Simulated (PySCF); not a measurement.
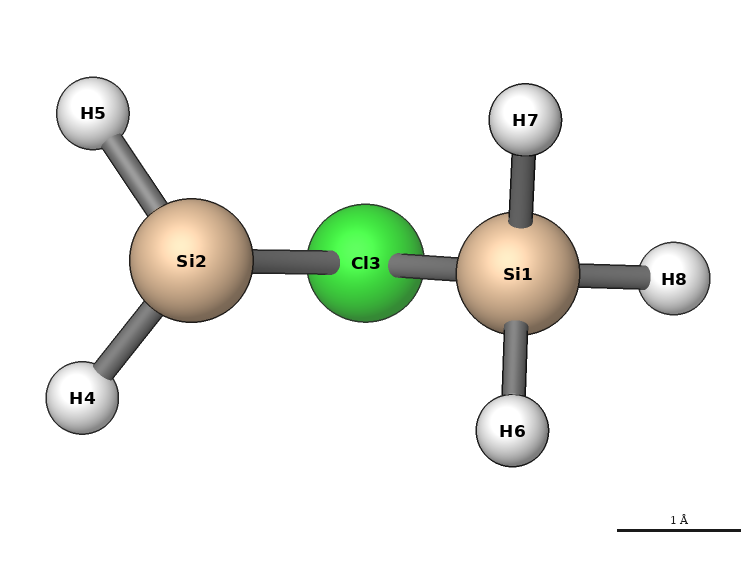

Orthographic view with a scale bar. The computed structure is the end point of a PBE0-D4/def2-TZVP saddle-point search.

Write Cartesian coordinates in Å in the frame of the picture: x to the right, y up, z towards the viewer, origin at the mean of the atomic positions.

```xyz
8
ClH5Si2
Si   1.20  -0.05   0.23
Si  -1.45   0.05   0.28
Cl  -0.04   0.03  -1.60
H   -2.34  -1.06  -0.20
H   -2.26   1.25  -0.16
H    1.16  -1.33   0.98
H    1.26   1.20   1.02
H    2.47  -0.09  -0.56
```

Time and hardware: the run behind this (8 atoms in its input) took 49 s (wall time) on 4 threads of Arm Neoverse N1. The host was shared with other jobs.
